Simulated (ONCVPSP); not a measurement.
# Pseudopotential generation for samarium: ONCV, LDA (Perdew-Wang 92)

Do these settings give a usable potential? It is generated, then checked for transferability, scattering, ghosts and hardness.

Method: ONCVPSP 4.0.1, LDA (Perdew-Wang 92), scalar-relativistic.

## 1. The atom and the settings

The settings as typed:

| Property | Result |
| --- | --- |
| element | samarium (Sm, Z = 62) |
| type | optimised norm-conserving Vanderbilt (ONCV) |
| frozen core | [Kr] |
| valence charge | 26 |
| reference configuration | 4d10 4f6 5s2 5p6 6s1.5 (charge +0.5) |
| partial waves | 5s+6s: rc 2.35 bohr, ncon 4, nbas 9, qcut 6 1/bohr, 2 projectors; 5p: rc 1.65 bohr, ncon 4, nbas 8, qcut 4.7 1/bohr, 2 projectors, debl 2.8 Ha; 4d: rc 0.95 bohr, ncon 3, nbas 8, qcut 19.9 1/bohr, 3 projectors, debl 2.8 Ha; 4f: rc 0.80 bohr, ncon 4, nbas 7, qcut 15.2 1/bohr, 3 projectors, debl 2.4 Ha |
| local potential | polynomial inside 0.70 bohr (lpopt 5, dvloc0 1 Ha) |
| core correction | Teter function, fcfact 2.75, rcfact 1.45 |

## 2. Generation

Input file Sm.dat:

```
# ATOM AND REFERENCE CONFIGURATION
# atsym  z   nc   nv     iexc    psfile
  Sm 62.00    8    5  -001012      upf
#
#   n    l    f
    1    0    2.00
    2    0    2.00
    2    1    6.00
    3    0    2.00
    3    1    6.00
    3    2   10.00
    4    0    2.00
    4    1    6.00
    4    2   10.00
    4    3    6.00
    5    0    2.00
    5    1    6.00
    6    0    1.50
#
# PSEUDOPOTENTIAL AND OPTIMIZATION
# lmax
    3
#
#   l,   rc,      ep,       ncon, nbas, qcut
    0    2.35    0.00    4    9    6.00
    1    1.65    0.00    4    8    4.70
    2    0.95    0.00    3    8   19.90
    3    0.80    0.00    4    7   15.20
#
# LOCAL POTENTIAL
# lloc, lpopt,  rc(5),   dvloc0
    4    5    0.70    1.00
#
# VANDERBILT-KLEINMAN-BYLANDER PROJECTORs
# l, nproj, debl
    0    2    2.00
    1    2    2.80
    2    3    2.80
    3    3    2.40
#
# MODEL CORE CHARGE
# icmod, fcfact, rcfact
    3    2.75    1.45
#
# LOG DERIVATIVE ANALYSIS
# epsh1, epsh2, depsh
   -6.00    5.00    0.04
#
# OUTPUT GRID
# rlmax, drl
    6.00    0.01
#
# TEST CONFIGURATIONS
# ncnf
    4
# nvcnf
#   n    l    f
    5
    4    2   10.00
    4    3    6.00
    5    0    2.00
    5    1    6.00
    6    0    2.00
#
    5
    4    2   10.00
    4    3    6.00
    5    0    2.00
    5    1    6.00
    6    0    1.00
#
    5
    4    2   10.00
    4    3    6.00
    5    0    2.00
    5    1    6.00
    6    0    0.00
#
    6
    4    2   10.00
    4    3    6.00
    5    0    2.00
    5    1    6.00
    6    0    1.00
    6    1    1.00
#
```

On the command line:

```bash
$ oncvpsp.x < Sm.dat > Sm.out
```

Output in Sm.out (without the consistency checks and plot data):

```text
ONCVPSP  (Optimized Norm-Conservinng Vanderbilt PSeudopotential)
scalar-relativistic version 4.0.1

#   n    l    f        energy (Ha)
    1    0    2.00    -1.7139102E+03
    2    0    2.00    -2.8019903E+02
    2    1    6.00    -2.5007008E+02
    3    0    2.00    -6.1454402E+01
    3    1    6.00    -5.2035874E+01
    3    2   10.00    -3.9255969E+01
    4    0    2.00    -1.2279116E+01
    4    1    6.00    -9.1820225E+00
    4    2   10.00    -4.8366604E+00
    4    3    6.00    -2.0620798E-01
    5    0    2.00    -1.7039880E+00
    5    1    6.00    -9.6615676E-01
    6    0    1.50    -2.2500988E-01

Reference configufation results
  iterations    38
  all-electron total energy (Ha)   -1.04199078D+04

Begin loop to  construct optimized pseudo wave functions
and semi-local pseudopoentials for all angular momenta

Calculating optimized projector #   1

 for l=   0

    Fraction of norm inside rc  0.961187
    Optimizing pswf for qcut=   6.00 a_B^-1,  ecut=  18.01 Ha
    Residual kinetic energy error=  7.12D-08 Ha

    Energy error per electron        Cutoff
         Ha          eV             Ha
         0.01000     0.27211        7.74
         0.00100     0.02721       10.80
         0.00010     0.00272       13.06
         0.00001     0.00027       14.96

Calculating optimized projector #   2

 for l=   0

    Fraction of norm inside rc  0.077849
    Optimizing pswf for qcut=   6.00 a_B^-1,  ecut=  18.01 Ha
    Residual kinetic energy error=  1.17D-07 Ha

    Energy error per electron        Cutoff
         Ha          eV             Ha
         0.01000     0.27211        5.31
         0.00100     0.02721        9.75
         0.00010     0.00272       12.62
         0.00001     0.00027       14.79

   Wellstate for l =  1  n =  7
     eigenvalue =   1.8338
     asymptotic potential =   2.3338
     half-point radius =  3.5866

Calculating optimized projector #   1

 for l=   1

    Fraction of norm inside rc  0.546480
    Optimizing pswf for qcut=   4.70 a_B^-1,  ecut=  11.05 Ha
    Residual kinetic energy error=  4.92D-03 Ha

    Energy error per electron        Cutoff
         Ha          eV             Ha
         0.01000     0.27211        8.59
         0.00100     0.02721       39.12
         0.00010     0.00272       72.57
         0.00001     0.00027       88.73

Calculating optimized projector #   2

 for l=   1

    Fraction of norm inside rc  0.075856
    Optimizing pswf for qcut=   4.70 a_B^-1,  ecut=  11.05 Ha
    Residual kinetic energy error=  5.69D-03 Ha

    Energy error per electron        Cutoff
         Ha          eV             Ha
         0.01000     0.27211        9.14
         0.00100     0.02721       20.37
         0.00010     0.00272       46.63
         0.00001     0.00027       75.15

WARNING wellstate: negative energy specified for n= 5 l=  2
WARNING scattering state with energy  0.25000000
WARNING will be used for the first projector

   Wellstate for l =  2  n =  5
     eigenvalue =   0.2500
     asymptotic potential =   0.7500
     half-point radius =  1.9857

   Wellstate for l =  2  n =  6
     eigenvalue =   3.0500
     asymptotic potential =   3.5500
     half-point radius =  2.1847

Calculating optimized projector #   1

 for l=   2

    Fraction of norm inside rc  0.865106
    Optimizing pswf for qcut=  19.88 a_B^-1,  ecut= 197.62 Ha
    Residual kinetic energy error=  4.79D-09 Ha

    Energy error per electron        Cutoff
         Ha          eV             Ha
         0.01000     0.27211       81.43
         0.00100     0.02721       99.52
         0.00010     0.00272      115.38
         0.00001     0.00027      127.96

Calculating optimized projector #   2

 for l=   2

    Fraction of norm inside rc  0.051604
    Optimizing pswf for qcut=  19.88 a_B^-1,  ecut= 197.62 Ha
    Residual kinetic energy error=  3.46D-10 Ha

    Energy error per electron        Cutoff
         Ha          eV             Ha
         0.01000     0.27211       67.93
         0.00100     0.02721       89.18
         0.00010     0.00272      107.95
         0.00001     0.00027      124.50

Calculating optimized projector #   3

 for l=   2

    Fraction of norm inside rc  0.039399
    Optimizing pswf for qcut=  19.88 a_B^-1,  ecut= 197.62 Ha
    Residual kinetic energy error=  2.80D-10 Ha

    Energy error per electron        Cutoff
         Ha          eV             Ha
         0.01000     0.27211       68.93
         0.00100     0.02721       90.81
         0.00010     0.00272      110.32
         0.00001     0.00027      127.95

   Wellstate for l =  3  n =  5
     eigenvalue =   2.1938
     asymptotic potential =   2.6938
     half-point radius =  2.0731

   Wellstate for l =  3  n =  6
     eigenvalue =   4.5938
     asymptotic potential =   5.0938
     half-point radius =  2.2708

Calculating optimized projector #   1

 for l=   3

    Fraction of norm inside rc  0.461166
    Optimizing pswf for qcut=  15.22 a_B^-1,  ecut= 115.80 Ha
    Residual kinetic energy error=  1.92D-02 Ha

    Energy error per electron        Cutoff
         Ha          eV             Ha
         0.01000     0.27211      150.61
         0.00100     0.02721      299.10
         0.00010     0.00272      386.44

Calculating optimized projector #   2

 for l=   3

    Fraction of norm inside rc  0.110658
    Optimizing pswf for qcut=  15.22 a_B^-1,  ecut= 115.80 Ha
    Residual kinetic energy error=  9.96D-03 Ha

    Energy error per electron        Cutoff
         Ha          eV             Ha
         0.01000     0.27211      115.46
         0.00100     0.02721      182.15
         0.00010     0.00272      302.51
         0.00001     0.00027      440.81

Calculating optimized projector #   3

 for l=   3

    Fraction of norm inside rc  0.053305
    Optimizing pswf for qcut=  15.22 a_B^-1,  ecut= 115.80 Ha
    Residual kinetic energy error=  1.13D-02 Ha

    Energy error per electron        Cutoff
         Ha          eV             Ha
         0.01000     0.27211      116.98
         0.00100     0.02721      197.29
         0.00010     0.00272      444.19
         0.00001     0.00027      513.57

Construct Vanderbilt / Kleinmman-Bylander projectors

B matrix Hermiticity error, ll=   0
   1   2    1.1636E-04

  Orthonormal projector coefficients  2.1009E+01  1.2316E+00

B matrix Hermiticity error, ll=   1
   1   2   -2.9661E-04

  Orthonormal projector coefficients  1.7734E+01  1.9234E+00

B matrix Hermiticity error, ll=   2
   1   2    1.4660E-03
   1   3   -1.9218E-03
   2   3    2.4520E-04

  Orthonormal projector coefficients  8.7465E+00  1.6506E+00  1.1751E-01

B matrix Hermiticity error, ll=   3
   1   2    6.5673E-04
   1   3   -9.8887E-04
   2   3    2.8352E-04

  Orthonormal projector coefficients -2.4674E+02 -2.7637E+01 -1.0292E+01

Model core correction analysis
  based on d2Exc/dn_idn_j

d2excae - all-electron derivatives

   -2.959360D-02   -2.001061D-02   -7.026388D-03   -4.508254D-03
   -6.249571D-04
   -2.001067D-02   -1.745103D-02   -1.253084D-02   -9.948983D-03
   -1.915982D-03
   -7.026335D-03   -1.253062D-02   -2.305160D-02   -2.048054D-02
   -2.062951D-03
   -4.508236D-03   -9.948788D-03   -2.048052D-02   -2.077911D-02
   -3.836092D-03
   -6.249601D-04   -1.915324D-03   -2.062792D-03   -3.835138D-03
   -2.861013D-02

d2excps - pseudofunction derivatives with no core correction

   -4.531948D-02   -3.108137D-02   -1.199538D-02   -5.606428D-03
   -1.083967D-03
   -3.108167D-02   -2.451977D-02   -1.548455D-02   -1.110563D-02
   -2.168947D-03
   -1.199545D-02   -1.548443D-02   -2.128605D-02   -1.976527D-02
   -1.988158D-03
   -5.606445D-03   -1.110544D-02   -1.976515D-02   -2.123269D-02
   -3.785881D-03
   -1.083983D-03   -2.168294D-03   -1.987991D-03   -3.784927D-03
   -2.860445D-02

rms 2nd derivative error    4.976870E-03

rmatch, rhocmatch    0.4608  100.2462

Teter function model core charge with specified parameters

d2excps - pseudofunction derivatives with core correction

   -3.744658D-02   -2.636275D-02   -1.098244D-02   -5.382297D-03
   -9.815914D-04
   -2.636288D-02   -2.162154D-02   -1.489701D-02   -1.096476D-02
   -2.109288D-03
   -1.098246D-02   -1.489687D-02   -2.109893D-02   -1.972584D-02
   -1.969681D-03
   -5.382301D-03   -1.096457D-02   -1.972572D-02   -2.121980D-02
   -3.781949D-03
   -9.816020D-04   -2.108633D-03   -1.969513D-03   -3.780995D-03
   -2.860262D-02

rms 2nd derivative error    2.907592E-03

Pseudoatom total energy -318.372965

Diagnostic tests using Vanderbilt-Kleinman-Bylander pseudopotentials
  1 or more projectors used as specified by nproj input data

   l    rcore       rmatch      e in        delta e   norm test  slope test

   0   2.3590098   2.4306345  -1.7039880   0.0000007   1.0001196   1.0001124
   0   2.3590098   2.4306345  -0.2250099   0.0000011   1.0000217   1.0000181

   1   1.6574823   1.7078070  -0.9661568  -0.0000064   1.0000963   1.0001194
   1   1.6574823   1.7078070   1.8338432   0.0000097   1.0003834   1.0003834

   2   0.9502474   0.9790989  -4.8366604   0.0001033   1.0004208   1.0005085
   2   0.9502474   0.9790989   0.2500000   0.0005157   1.0008596   1.0008596
   2   0.9502474   0.9790989   3.0500000   0.0009331   1.0008748   1.0008748

   3   0.8036986   0.8281006  -0.2062080   0.0001887   1.0003145   0.9999218
   3   0.8036986   0.8281006   2.1937920  -0.0004044   1.0009028   1.0009028
   3   0.8036986   0.8281006   4.5937920   0.0000916   1.0010032   1.0010032

 Testing for bound ghosts
   n   l    E NL Schr. Eq   E Basis Diag.   E Cutoff

       0                      -22.599263     63.10  WARNING - GHOST(-)
   1   0       -1.703987       -1.703976     63.10
   2   0       -0.225009       -0.207154     63.10

       1                       -6.943298    109.89  WARNING - GHOST(-)
   2   1       -0.966163       -0.965390    109.89

   3   2       -4.836557       -4.836507    492.29

   4   3       -0.206019       -0.145421    600.41

 Testing for highly-localized positive-energy ghosts
       l    <radius>/rc     E Basis Diag.   E Cutoff

       3        0.550301        3.737819    600.41  WARNING - GHOST(+)

       3        0.766054      148.958004    600.41  WARNING - GHOST(+)

Test configuration 0

   n   l     f        eae           eps        diff
   1   0  2.0000-1713.91021448
   2   0  2.0000 -280.19902613
   2   1  6.0000 -250.07007735
   3   0  2.0000  -61.45440158
   3   1  6.0000  -52.03587373
   3   2 10.0000  -39.25596890
   4   0  2.0000  -12.27911635
   4   1  6.0000   -9.18202253
   4   2 10.0000   -4.83666037   -4.83655706    1.03D-04
   4   3  6.0000   -0.20620798   -0.20601923    1.89D-04
   5   0  2.0000   -1.70398804   -1.70398732    7.17D-07
   5   1  6.0000   -0.96615676   -0.96616313   -6.37D-06
   6   0  1.5000   -0.22500988   -0.22500875    1.13D-06

    Total energies and differences
      AE_ref= -1.04199078D+04  AE_tst= -1.04199078D+04  dif=  0.00D+00
      PS_ref= -3.18372965D+02  PS_tst= -3.18372965D+02  dif= -1.14D-13
      PSP excitation error=  1.14D-13

Test configuration 1

   n   l     f        eae           eps        diff
   1   0  2.0000-1713.80170275
   2   0  2.0000 -280.09095921
   2   1  6.0000 -249.96194935
   3   0  2.0000  -61.34693434
   3   1  6.0000  -51.92839324
   3   2 10.0000  -39.14843123
   4   0  2.0000  -12.17138602
   4   1  6.0000   -9.07420204
   4   2 10.0000   -4.72869248   -4.72845896    2.34D-04
   4   3  6.0000   -0.09804362   -0.09775202    2.92D-04
   5   0  2.0000   -1.59468649   -1.59477773   -9.12D-05
   5   1  6.0000   -0.85713481   -0.85714060   -5.79D-06
   6   0  2.0000   -0.13676423   -0.13677036   -6.14D-06

    Total energies and differences
      AE_ref= -1.04199078D+04  AE_tst= -1.04199982D+04  dif= -9.04D-02
      PS_ref= -3.18372965D+02  PS_tst= -3.18463150D+02  dif= -9.02D-02
      PSP excitation error= -1.79D-04

Test configuration 2

   n   l     f        eae           eps        diff
   1   0  2.0000-1714.02969378
   2   0  2.0000 -280.31787033
   2   1  6.0000 -250.18899629
   3   0  2.0000  -61.57247086
   3   1  6.0000  -52.15395898
   3   2 10.0000  -39.37412686
   4   0  2.0000  -12.39748236
   4   1  6.0000   -9.30049500
   4   2 10.0000   -4.95530319   -4.95541318   -1.10D-04
   4   3  6.0000   -0.32495838   -0.32492864    2.97D-05
   5   0  2.0000   -1.82399725   -1.82389790    9.94D-05
   5   1  6.0000   -1.08559064   -1.08559136   -7.19D-07
   6   0  1.0000   -0.31886942   -0.31885452    1.49D-05

    Total energies and differences
      AE_ref= -1.04199078D+04  AE_tst= -1.04197720D+04  dif=  1.36D-01
      PS_ref= -3.18372965D+02  PS_tst= -3.18237180D+02  dif=  1.36D-01
      PSP excitation error=  1.92D-05

Test configuration 3

   n   l     f        eae           eps        diff
   1   0  2.0000-1714.29529892
   2   0  2.0000 -280.58167255
   2   1  6.0000 -250.45299677
   3   0  2.0000  -61.83413885
   3   1  6.0000  -52.41566922
   3   2 10.0000  -39.63603759
   4   0  2.0000  -12.65989930
   4   1  6.0000   -9.56318857
   4   2 10.0000   -5.21843285   -5.21930225   -8.69D-04
   4   3  6.0000   -0.58805116   -0.58857073   -5.20D-04
   5   0  2.0000   -2.09018958   -2.08986878    3.21D-04
   5   1  6.0000   -1.34951500   -1.34949776    1.72D-05

    Total energies and differences
      AE_ref= -1.04199078D+04  AE_tst= -1.04193571D+04  dif=  5.51D-01
      PS_ref= -3.18372965D+02  PS_tst= -3.17822218D+02  dif=  5.51D-01
      PSP excitation error= -5.65D-05

Test configuration 4

   n   l     f        eae           eps        diff
   1   0  2.0000-1713.84928274
   2   0  2.0000 -280.13808871
   2   1  6.0000 -250.00911119
   3   0  2.0000  -61.39342136
   3   1  6.0000  -51.97488976
   3   2 10.0000  -39.19499878
   4   0  2.0000  -12.21826516
   4   1  6.0000   -9.12119285
   4   2 10.0000   -4.77586838   -4.77626529   -3.97D-04
   4   3  6.0000   -0.14542397   -0.14551003   -8.61D-05
   5   0  2.0000   -1.64360518   -1.64353657    6.86D-05
   5   1  6.0000   -0.90543619   -0.90535431    8.19D-05
   6   0  1.0000   -0.16411031   -0.16409811    1.22D-05
   6   1  1.0000   -0.06763519   -0.06763375    1.44D-06

    Total energies and differences
      AE_ref= -1.04199078D+04  AE_tst= -1.04199047D+04  dif=  3.16D-03
      PS_ref= -3.18372965D+02  PS_tst= -3.18369762D+02  dif=  3.20D-03
      PSP excitation error= -4.48D-05
```

Wall time 7.9 s (1 thread of AMD EPYC 9R45, shared host).

The projector energies used in the d channel were -4.837, 0.250, 3.050 Ha; the program set a typed value aside.

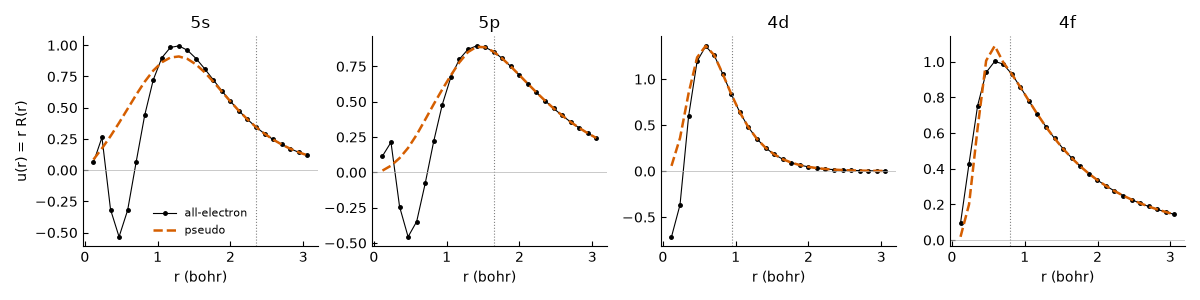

Bound waves of the atom and their pseudo partners (5s, 5p, 4d, 4f), with the matching radii dotted. The curves join 26 sampled radii, too few to resolve the innermost nodes.

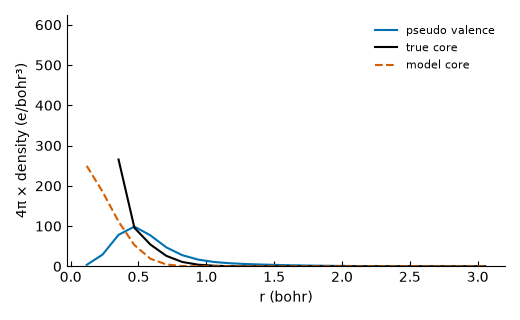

Valence density, true core and model core. The true core is left out near the nucleus, where the program caps it.

## 3. The configuration tests of the same run

4 tests are set aside: for configurations with 4f electrons this program's all-electron energy can differ from that of ld1.x by tens of meV, so the printed difference can't be read as the potential's error alone.

## 4. Does it scatter like the atom?

Taken from the files of the generation run. The phase is arctan(r·R′/R) of the radial function R, unwrapped, with energies in Ha. A pole is an energy at which the radial function vanishes at the test radius. The pseudo phase is shifted by a multiple of π to meet the all-electron one at the reference energy. Levels narrower than the energy grid can be missing from the poles. The last column is the largest difference on the grid between −0.5 and +0.5 Ha.

| channel | radius (bohr) | reference (Ha) | poles AE | poles PS | window around the reference with phases within 0.05 rad (Ha) | largest difference near zero (rad) |
| --- | --- | --- | --- | --- | --- | --- |
| s | 2.39 | -0.23 | -1.53, 2.99 | -1.53, 2.68, 3.88 | below 2.9 | 0.003 |
| p | 1.68 | -0.97 | 1.25 | 1.25 | the whole range | 0.000 |
| d | 0.96 | -4.84 | -2.58 | -2.58 | the whole range | 0.000 |
| f | 0.81 | -0.21 | 4.79 | 3.24, 4.79 | below 3.2 | 0.000 |

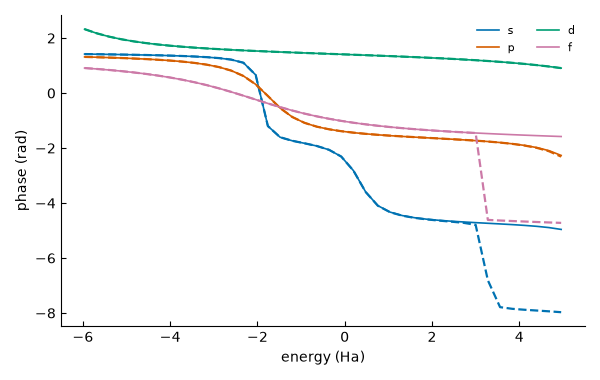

All-electron (solid) and pseudo (dashed) phases against energy.

## 5. Plane-wave cutoff and ghosts

From the same output: the cutoffs (Ha) at which the residual kinetic energy of the hardest occupied pseudo-wave falls to 1 and 0.1 mHa per electron are 299 Ha and 386 Ha.

The program's own ghost test: GHOST(-) flagged for s at -615.0 eV, p at -188.9 eV; GHOST(+) flagged for f at 101.7 eV, f at 4053.4 eV.

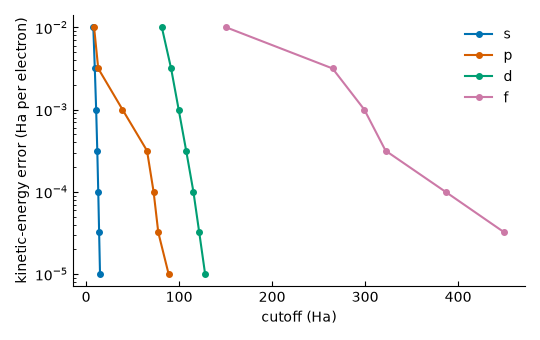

Convergence profile of the first projector's wave in each channel.

## 6. What came out

```
                                                quantity                             value
  cutoffs for 1 and 0.1 mHa per electron, occupied waves                 299 Ha and 386 Ha
                                            bound ghosts  s at -614.96 eV, p at -188.94 eV
                                          GHOST(+) flags         f at 102 eV, f at 4053 eV
largest phase difference near zero energy, channels read                         0.003 rad
 rms error of d²Exc/dn², without and with the model core                 4.98 and 2.91 mHa
                 projector energies reset by the program        d: -4.837, 0.250, 3.050 Ha
```

In words: It has a bound ghost (s, p), a state that the atom doesn't have, and that rules the file out. By its cutoff, 299 Ha for the looser tolerance, it is very hard. At the looser tolerance the 4f wave is the slowest; 4d needs 100 Ha. Near zero energy the phases of the channels with partial waves agree within 0.003 rad. The program also flags highly localised states, GHOST(+) (f).
